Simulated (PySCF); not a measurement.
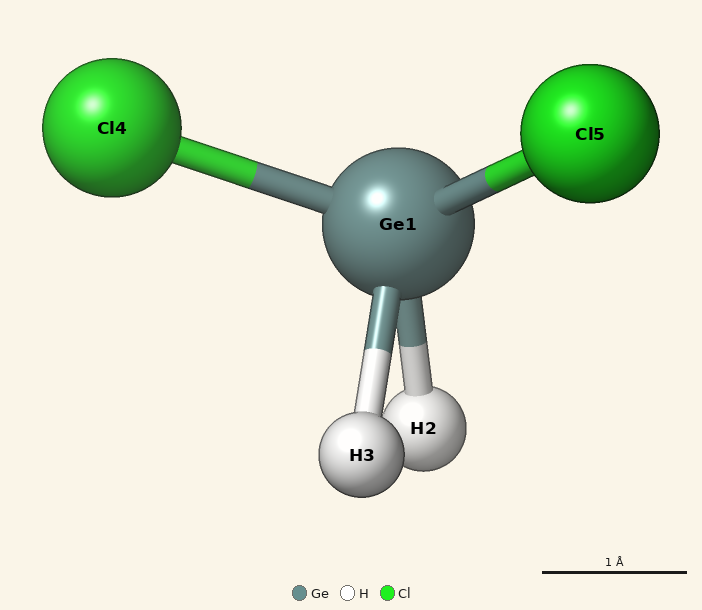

The view is orthographic, and the bar gives the scale. Computed geometry: PBE0-D4/def2-TZVP saddle-point search.

Give an XYZ file in the frame of the picture: x to the right, y up, z towards the viewer, origin at the mean of the atomic positions.

```xyz
5
Cl2GeH2
Ge   0.15   0.35  -0.42
H    0.32  -1.08  -0.98
H   -0.11  -1.26   0.27
Cl  -1.84   1.01   0.00
Cl   1.48   0.97   1.13
```

Cost: the calculation behind this (5 atoms in its input) took 15 s on 4 threads of Intel Xeon Platinum 8559C. The host was shared with other jobs.
